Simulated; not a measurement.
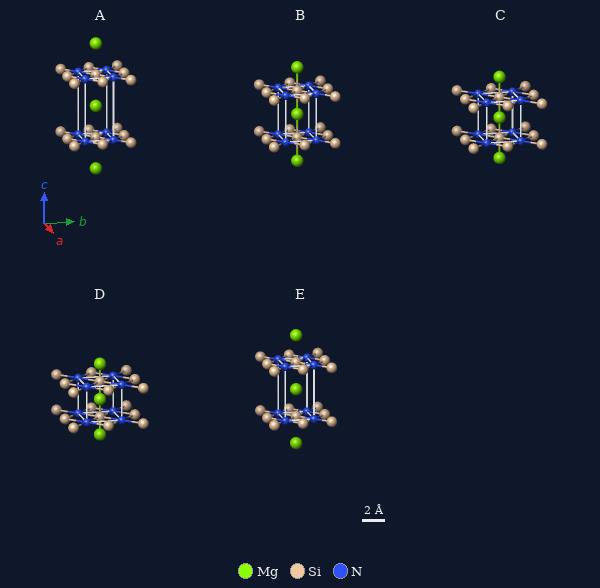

5 geometries from one relaxation of a crystal of MgSiN (a generated structure, set up in P4/mmm) (coarse preliminary run), in shuffled order. A ball-and-stick model of the cell of the calculation, seen slightly off an axis.

The calculation used DFT PBE, scalar-relativistic, plane waves, PAW. (plane-wave cutoff 420 eV; k-point mesh 6 × 6 × 6; occupations gaussian; smearing width 0.1 eV; no spin polarisation; cell and atoms relaxed; force threshold 0.04 eV/Å; at most 70 steps)

Order the frames from highest to lowest energy.

Answer. D, C, B, E, A. They are steps 0, 3, 7, 13, 21, at +4194 meV per atom, +1834 meV per atom, +581 meV per atom, +84.8 meV per atom relative to the last. The atoms keep their places relative to the cell (all moves are under 0.005 Å). Cell: a = b 3.373 → 2.733 Å (−19.0 %), c 3.436 → 6.072 Å (+76.7 %). Volume +16.0 %. Near-neighbour distances that change, for instance: Mg–Si 1.718 → 3.036 Å, Si–Si 3.373 → 2.733 Å, Mg–Mg 3.373 → 2.733 Å, N–Si 2.385 → 1.932 Å. Near contacts open: Mg–Si (1.72 → 3.04 Å). The space group stays P4/mmm (No. 123). Over 18 accepted moves (21 points after the start) the energy falls by 4194 meV per atom. All forces vanish by symmetry, so only the cell relaxes. Pressure: 75.99 GPa at the start and 0.18 GPa at the end. At 3 points the geometry stayed and the basis and grid were re-selected for the new cell (energy shift of 195 meV per atom at most each time).

Run time: a run of the PBE cell relaxation behind this (3 atoms in its input) needed 19 s (wall time) on one thread of Intel Xeon 6975P-C (Granite Rapids), with a peak memory of 0.34 GiB. Launch command: `dft run input.yaml --threads 1 --pin off --max-ram 2560MiB --backend cpu --events-out ev --progress --plain --runs-dir out`. The host was shared, so the time is rough. The program was a development build.
